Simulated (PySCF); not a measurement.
## Electronic structure of BiO (charge −1, triplet) in real space

```yaml
atoms:
  - { symbol: Bi, position_ang: [0.0000, 0.0000, -0.1438] }
  - { symbol: O, position_ang: [0.0000, 0.0000, 1.8782] }
```

Core potentials replace the inner electrons of Bi.

Method: PBE0/def2-SVPD, non-relativistic Hamiltonian with scalar-relativistic core potentials where named, at a bond length of 2.022 Å in PySCF 2.14.0.

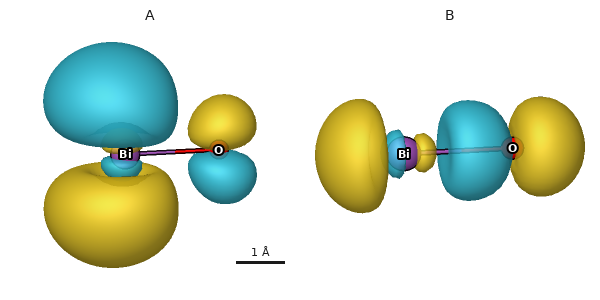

Figure 1. Two frontier α-spin orbitals, each drawn at the value that holds 80 % of its norm (yellow and cyan are the two phases), in no order; of a degenerate pair one member is drawn.

### Name the orbitals and rank them from lowest to highest energy.

Orbital B: σ, occupied in this spin, −2.57 eV; shared between the atoms (Bi 35 %, O 65 %).
Orbital A: π, occupied in this spin, 0.36 eV; mainly on Bi (85 %).

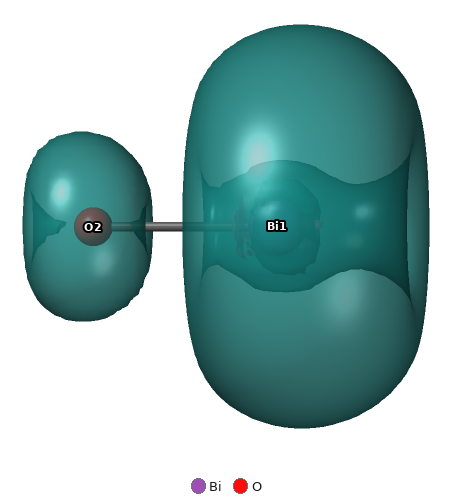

Figure 2. Isosurfaces of the spin density (α minus β) at +0.015 (teal) and −0.015 e/Å³ (pink), seen from one side.

### Describe the spin distribution.

The unpaired spin (2 electrons) lies mostly on Bi1 (about 1.5) and O2 (about 0.5), in electrons by Hirshfeld's partition.

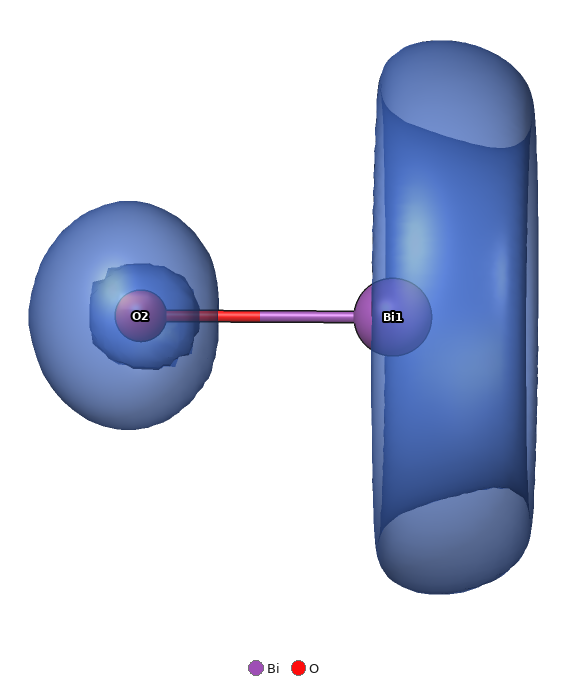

Figure 3. Isosurface of the electron localisation function at 0.75 (blue), seen from one side. Only the valence region is drawn (cores and ρ < 0.01 e/Å³ removed).

### Identify the bonds, lone pairs and shells in this picture.

The ELF exceeds this value in one region wrapped around Bi (its valence shell) and one region wrapped around O (its valence shell). Along the contacts the grid gives the following. Bi–O (2.02 Å): the ELF peaks at about 0.80 in the valence shell of O, 0.6 Å from its nucleus, and drops to about 0.15 between the two atoms.
